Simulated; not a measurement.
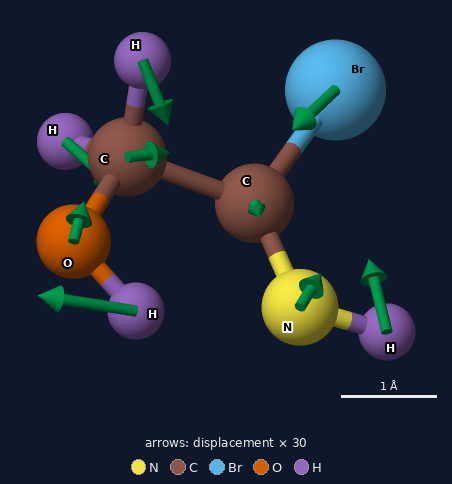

A relaxation of C2H4BrNO. The starting structure is drawn; green arrows show the displacements, magnified 30 times. The two geometries are superimposed by the best rigid fit.

A ball-and-stick model, seen at a tilt.

The start comes from PBE-D4/def2-SVP.

The calculation used RKS PBE0-D4/def2-TZVP.

The input:
```yaml
crystal:
  periodic: [false, false, false]
  atoms:
    - {symbol: N, position_ang: [0.888222, 1.167770, 0.267545]}
    - {symbol: C, position_ang: [0.650270, -0.058636, 0.082688]}
    - {symbol: Br, position_ang: [1.980225, -1.477840, 0.092410]}
    - {symbol: C, position_ang: [-0.759498, -0.535871, -0.175184]}
    - {symbol: O, position_ang: [-1.669327, 0.519184, -0.169663]}
    - {symbol: H, position_ang: [1.874521, 1.409263, 0.435251]}
    - {symbol: H, position_ang: [-0.998801, -1.306348, 0.600072]}
    - {symbol: H, position_ang: [-0.751341, -1.085568, -1.150028]}
    - {symbol: H, position_ang: [-1.125770, 1.321747, -0.000091]}
basis:
  gaussian: {orbitals: def2-TZVP}
hamiltonian: {xc: pbe0, dispersion: d4}
relax: {f_tol: 0.005, max_steps: 150}
```

### Atoms of which element are displaced furthest, and by how much?

Hydrogen: up to 0.037 Å, against 0.027 Å for bromine.

### What happened in the run?

The atom that moves furthest after the best rigid fit is H9 (0.037 Å). Largest moves by element: H 0.037 Å, Br 0.027 Å, N 0.018 Å, C 0.018 Å, O 0.017 Å. Near-neighbour distances that change, for instance: C2–Br3 1.945 → 1.922 Å, C4–H7 1.119 → 1.098 Å, N1–C2 1.263 → 1.246 Å, O5–H9 0.984 → 0.968 Å. Over 5 geometry steps the energy falls by 1.13 kcal/mol. Largest force component: 1.1 eV/Å at the start, 0.0039 eV/Å at the end. The run took roughly 80 core-seconds on a shared host.
